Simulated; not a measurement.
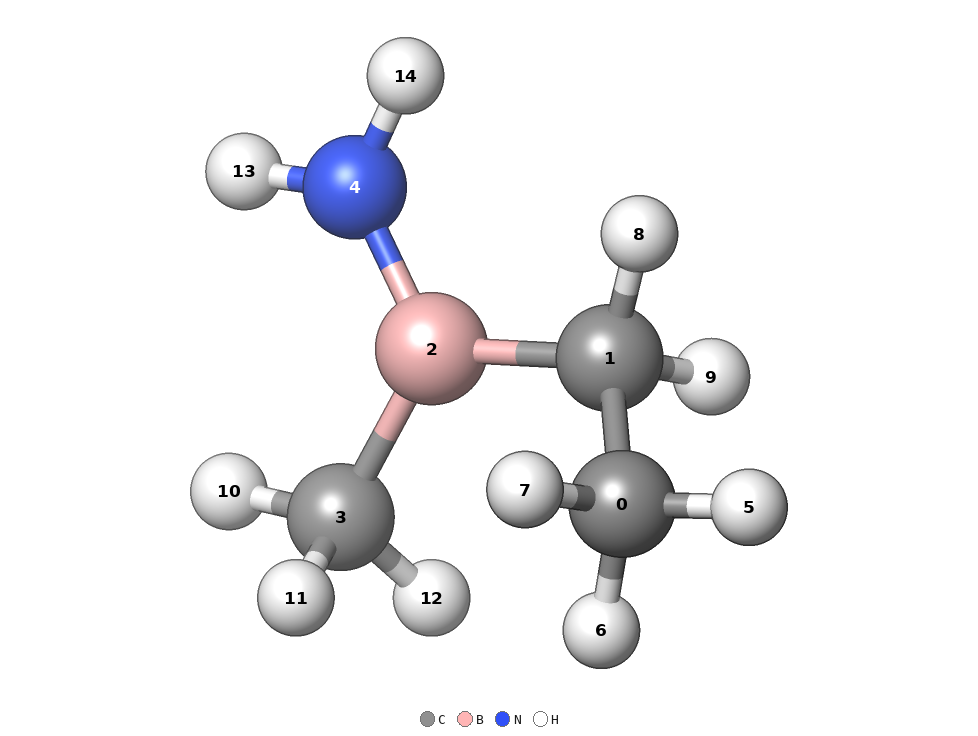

The picture shows the input geometry. Atoms are numbered from 0, in the order of the input.

Input file:

```yaml
crystal:
  periodic: [false, false, false]
  atoms:
    - {symbol: C, position_ang: [-1.711878, 0.570833, 0.623965]}
    - {symbol: C, position_ang: [-0.400192, 1.044954, 0.002105]}
    - {symbol: B, position_ang: [0.618874, -0.108766, -0.365856]}
    - {symbol: C, position_ang: [0.884803, -1.313615, 0.616801]}
    - {symbol: N, position_ang: [1.305757, -0.047389, -1.582131]}
    - {symbol: H, position_ang: [-2.363909, 1.406945, 0.889777]}
    - {symbol: H, position_ang: [-1.534453, -0.008046, 1.533898]}
    - {symbol: H, position_ang: [-2.269385, -0.071850, -0.063478]}
    - {symbol: H, position_ang: [-0.609965, 1.676950, -0.869520]}
    - {symbol: H, position_ang: [0.110749, 1.702478, 0.720499]}
    - {symbol: H, position_ang: [1.710539, -1.961955, 0.311172]}
    - {symbol: H, position_ang: [-0.010768, -1.940046, 0.697803]}
    - {symbol: H, position_ang: [1.091690, -0.960794, 1.632624]}
    - {symbol: H, position_ang: [1.991176, -0.727610, -1.863383]}
    - {symbol: H, position_ang: [1.165260, 0.687112, -2.254874]}
basis:
  gaussian: {orbitals: "6-31G*"}
hamiltonian: {xc: {name: PBE}, dispersion: d3bj}
md: {timestep: 1 fs, n_steps: 20, ensemble: nvt_nose_hoover, temperature: 1000, initial_velocities: maxwell_boltzmann, seed: 287}
```

It was started with:

```sh
dft run in.yaml --threads 4 --pin off --events-out ev --progress --plain --max-ram 10444MiB
```

Result (its end):

```
mean field -5433.13041582 eV, -199.6638600734 hartree, gradient 2.8e-5 eV, S^2 0.000000; 1 other end points of the search recorded, 0 dependent functions left out
the calculation of the forces begins
reference -5433.13044090 eV, -199.6638609949 hartree; 20, 20 occupied and 75, 75 virtual orbitals, 1270 factors
md step    20: t =    20.00 fs  T =   397.4 K  F+E_penalty+E_count = -5433.40798323 eV  E_kin = 0.667809 eV  conserved = -5432.75363682 eV  (29 SCF iters, 3 dispersion substeps)
Total energy: -5433.40800831 eV, -199.6740614092 hartree
Atom 0 at    -1.797609     0.657633     0.722378 Å, force     3.578322    -2.751776     0.412351 eV/Å
Atom 1 at    -0.412079     1.018919    -0.096030 Å, force    -3.628553     0.449370    -0.602498 eV/Å
Atom 2 at     0.605154    -0.176528    -0.425463 Å, force    -0.249001    -0.203068     1.139975 eV/Å
Atom 3 at     0.886956    -1.438048     0.644056 Å, force     1.567417     2.762072    -2.556406 eV/Å
Atom 4 at     1.380502     0.020079    -1.596848 Å, force     0.456699    -2.423979     1.581612 eV/Å
Atom 5 at    -2.514073     1.392907     0.867534 Å, force    -1.633068     1.980814    -0.453925 eV/Å
Atom 6 at    -1.595050     0.319731     1.779012 Å, force     0.502693     0.357377    -0.431621 eV/Å
Atom 7 at    -2.195913    -0.279041     0.327141 Å, force    -0.644795     0.021082    -0.584733 eV/Å
Atom 8 at    -0.840673     1.493572    -1.108386 Å, force     1.052404    -0.695178     1.638613 eV/Å
Atom 9 at    -0.034895     1.861712     0.496694 Å, force     0.707882     0.166305    -0.147290 eV/Å
Atom 10 at     1.375725    -2.239988     0.084283 Å, force     0.109965    -0.445553     0.114888 eV/Å
Atom 11 at    -0.040142    -1.740841     1.062294 Å, force    -0.760766    -0.395860     1.232099 eV/Å
Atom 12 at     1.680768    -0.907649     1.264342 Å, force    -1.023581    -0.907736     0.270853 eV/Å
Atom 13 at     2.277284    -0.486695    -1.588124 Å, force    -0.283018     0.273514    -0.564026 eV/Å
Atom 14 at     1.413945     0.937288    -1.934602 Å, force     0.247399     1.812616    -1.049892 eV/Å
Dipole moment:     0.291470     0.140773    -0.098016 e Å
```

Self-consistency was reached.

Time and hardware: the run behind this (15 atoms in its input) took 23 s (wall time) on 4 threads of Arm Neoverse V1. The host was shared with other jobs. The program was a development build.
